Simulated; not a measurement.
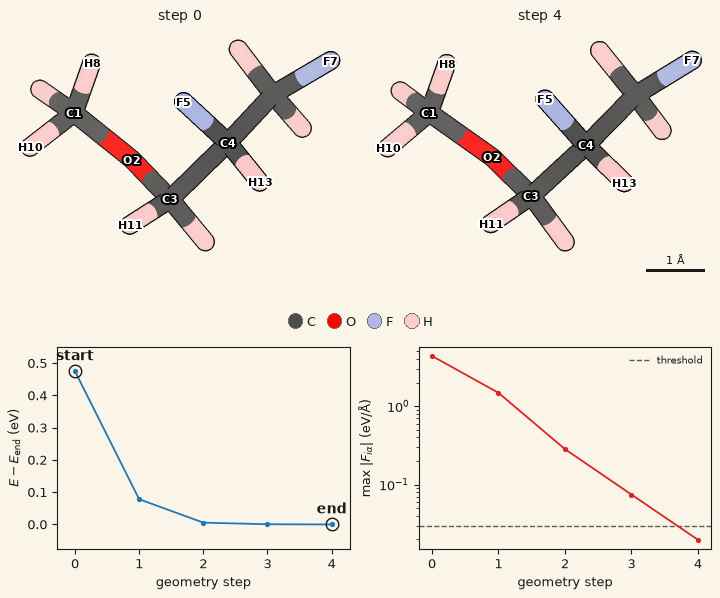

First and last geometry of a relaxation of C₄H₈F₂O (coarse preliminary run), with the history of the run. A stick model, seen at a tilt.

The start comes from a force field.

Computed with an electronic-structure code, RKS PBE-D4/def2-SVP.

The input:
```yaml
crystal:
  periodic: [false, false, false]
  atoms:
    - {symbol: C, position_ang: [-0.736000, 1.736800, -0.542500]}
    - {symbol: O, position_ang: [-0.526700, 0.535900, -1.198700]}
    - {symbol: C, position_ang: [-0.921600, -0.589500, -0.413500]}
    - {symbol: C, position_ang: [0.187500, -0.897900, 0.704800]}
    - {symbol: F, position_ang: [-0.056200, -0.013900, 1.703700]}
    - {symbol: C, position_ang: [1.553000, -0.831000, 0.231500]}
    - {symbol: F, position_ang: [2.386900, -1.378000, 1.198800]}
    - {symbol: H, position_ang: [-0.098300, 1.931600, 0.309200]}
    - {symbol: H, position_ang: [-0.564000, 2.600700, -1.223300]}
    - {symbol: H, position_ang: [-1.834000, 1.854300, -0.237800]}
    - {symbol: H, position_ang: [-1.904300, -0.446400, 0.033400]}
    - {symbol: H, position_ang: [-0.915400, -1.436000, -1.068600]}
    - {symbol: H, position_ang: [-0.152500, -1.865700, 1.120900]}
    - {symbol: H, position_ang: [1.857100, 0.194400, 0.087100]}
    - {symbol: H, position_ang: [1.702900, -1.445800, -0.675500]}
basis:
  gaussian: {orbitals: def2-SVP}
hamiltonian: {xc: pbe, dispersion: d4}
relax: {f_tol: 0.03, max_steps: 200}
```

Command:
```bash
dft run in.yaml --threads 4 --pin off --events-out ev --progress --plain --max-ram 11315MiB
```

**Read the history and describe the run.**

It converged. H8 moves most after the best rigid fit: 0.10 Å. By element the largest moves are H 0.10 Å, F 0.09 Å, C 0.08 Å, O 0.04 Å. Some distances before and after: C3–C4 1.605 → 1.528 Å, C4–C6 1.447 → 1.518 Å, C4–F5 1.356 → 1.400 Å, C3–H12 1.070 → 1.111 Å. Bond angles that change, for instance: C6–C4–H13 117.0° → 108.5°, C3–C4–H13 102.6° → 109.0°, H9–C1–H10 103.4° → 108.6°. Over 4 geometry steps the energy falls by 0.475 eV. The largest force component goes from 4.4 to 0.02 eV/Å.

```
step  E − E(0), eV  largest force component, eV/Å
   0        0.0000                         4.3746
   1       -0.3968                         1.4818
   2       -0.4694                         0.2837
   3       -0.4743                         0.0748
   4       -0.4750                         0.0198
```

The run behind this (15 atoms in its input) took 22 s of wall time on 4 threads of AMD EPYC 7571. The host was shared with other jobs. The program was a development build.
